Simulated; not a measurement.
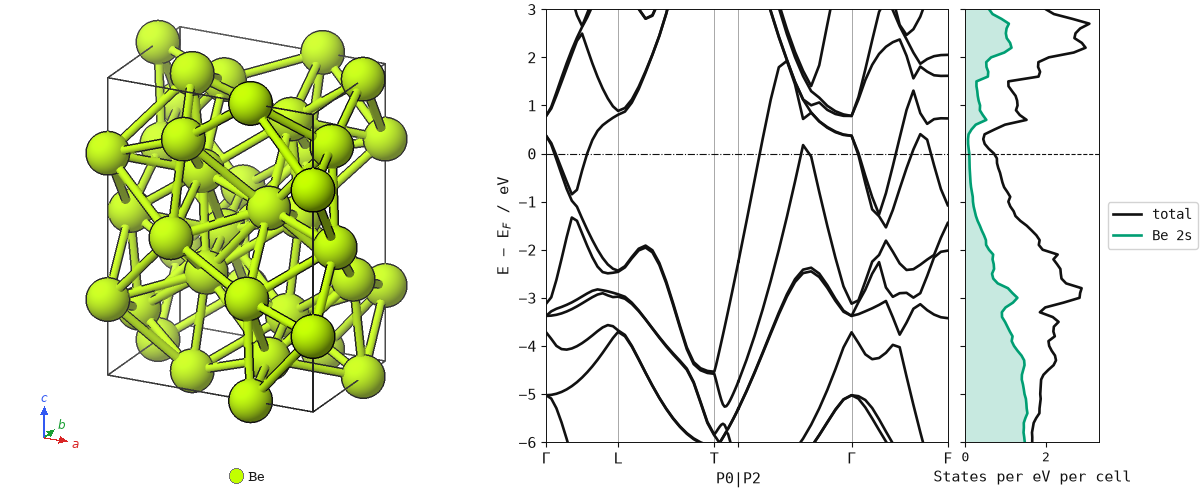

Band structure and density of states, beside the structure. Energies are counted from the Fermi level. The partial curves are projected on Löwdin-orthogonalised atomic shells; they sum to less than the total at higher energies, where shells without a projector contribute.

Calculation on Be, space group R32 (No. 155), 8 atoms in the cell; a = 4.05 Å, b = 4.05 Å, c = 4.05 Å, α = 95.53°, β = 95.53°, γ = 95.53°.

Computed with an electronic-structure code: DFT PBE, scalar-relativistic, plane waves, PAW, no spin polarisation, 12×12×12 k mesh, 420 eV cutoff.

Metal, semiconductor or insulator?

A metal: 3 bands cross the Fermi level along this path.

Which levels at Γ lie nearest to the Fermi level?

At Γ the nearest levels lie 3.12 eV below and 0.37 eV above the Fermi level.

What is the density of states at the Fermi level?

The density of states at the Fermi level is about 0.67 per eV and cell (mean within 0.25 eV), or 0.083 per atom.

The structure is an invented one, so it need not be a known or stable phase.

The PBE single point behind this (8 atoms in its input) took 1.7 min on 4 threads of Arm Neoverse V2, with a peak memory of 0.64 GiB. Command: `dft run input.yaml --threads 4 --pin off --max-ram 8192MiB --backend cpu --events-out ev --progress --plain --runs-dir out`. The host was shared, so the time is rough. The program was a development build.
